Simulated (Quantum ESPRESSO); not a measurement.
# Band structure of puckered SnS, 1 layer

Puckered SnS, 1 layer, a = 4.206 Å and b = 4.047 Å in the plane. The bands below were taken from a PBE calculation by Quantum ESPRESSO. Dots are the computed points. Zero is the top of the valence band.

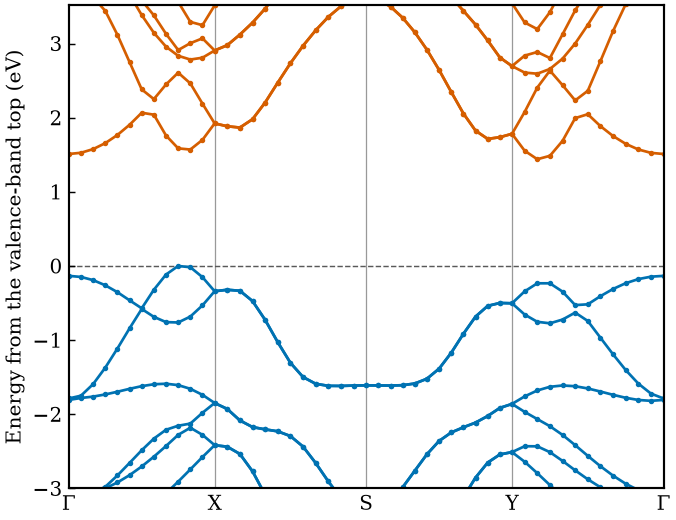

## Exercises

1. Where on the path does the valence band peak?
2. Where is the bottom of the conduction band?
3. Is the gap on this path direct, and how large is it?

## Answers

1. Between X and Γ (about 25 % of the way from X).
2. Between Y and Γ (about 17 % of the way from Y).
3. Indirect, 1.44 eV; the smallest vertical gap is 1.59 eV.

Gaps from PBE tend to fall short of measured ones, often by a third or more. Spin–orbit coupling is left out.

Measured cost of this study's runs, whether or not they are used above (Quantum ESPRESSO's pw.x, PBE, SnS, 4 atoms, cutoff 40 Ry), all on 4 MPI ranks of Arm Neoverse V1, shared host:

| run | k-mesh | wall time |
| --- | --- | --- |
| SCF | 8×8×1 | 45 s |
| bands at fixed density | – | 61 s |

Each time is that of one step. Some steps read the files of earlier runs, which need not all be listed here.

[This study's Quantum ESPRESSO runs used version 7.5.]
